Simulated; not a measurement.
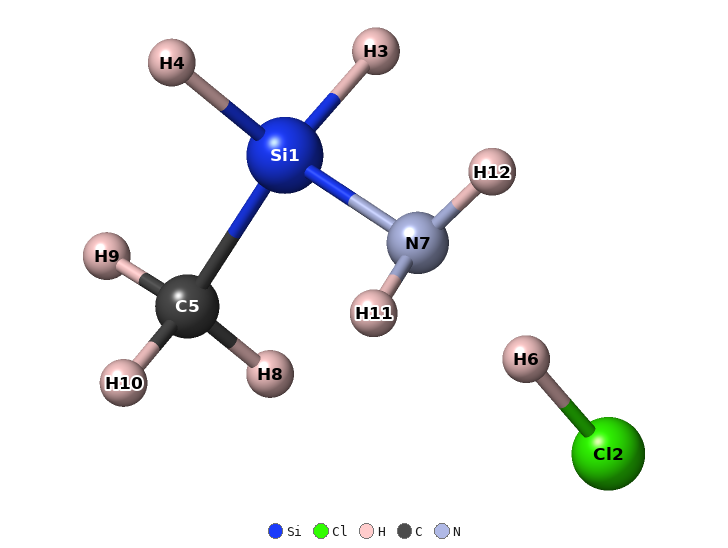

Harmonic vibrations computed with RKS PBE0-D4/def2-TZVP at a stationary point of the same level.

> Is this a minimum or a saddle point?

A minimum: no imaginary frequency, and the lowest mode lies at 52 cm⁻¹.

> How many vibrational modes are there, and where do they lie?

30 modes: 52, 64, 163, 178, 230, 318, 499, 590, 662, 700, 761, 793, 874, 876, 898, 913, 957, 976, 1284, 1446, 1451, 1587, 2062, 2194, 2238, 3052, 3134, 3145, 3545, 3630 cm⁻¹.

Timing: the PBE0-D4/def2-TZVP vibrational analysis behind this (12 atoms in its input) took 2.2 min of wall time on 4 threads of Arm Neoverse V1. The host was shared with other jobs. The program was a development build.
